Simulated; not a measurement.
```sh
dft run in.yaml --threads 2 --pin off --events-out ev --progress --plain --max-ram 5222MiB
```

```yaml
crystal:
  periodic: [false, false, false]
  atoms:
    - {symbol: Cl, position_ang: [-0.354386, -0.328278, -3.281675]}
    - {symbol: O, position_ang: [0.273078, 0.252948, 2.526582]}
    - {symbol: C, position_ang: [0.148173, 0.137263, 1.372045]}
    - {symbol: S, position_ang: [-0.018903, -0.017504, -0.172723]}
basis:
  gaussian: {orbitals: "def2-TZVPPD.json"}
total_charge: -1
hamiltonian: {xc: {name: B3LYP}, dispersion: d4}
```

Geometry: a pair of rigid molecules at a changed separation.

Work out the structure from the coordinates.

The species is CClOS(-). SMILES: `O=C=S.[Cl-]`. Judged by distances it falls into 2 fragments: Cl, COS. All atoms lie on one line. Coordination: 1 C linear.

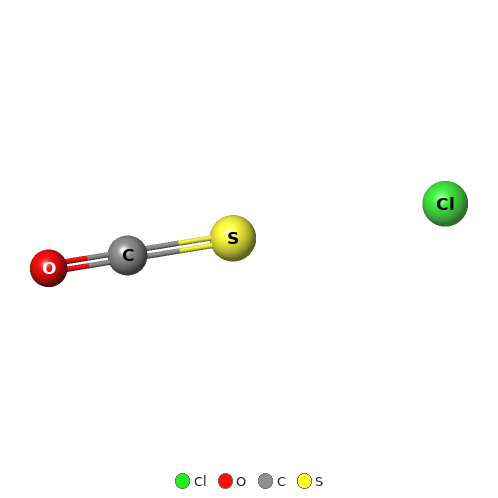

The B3LYP-D4/def2-TZVPPD run behind this (4 atoms in its input) needed 2.4 s of wall time on 2 threads of Arm Neoverse V2. The host was shared with other jobs. The program was a development build.
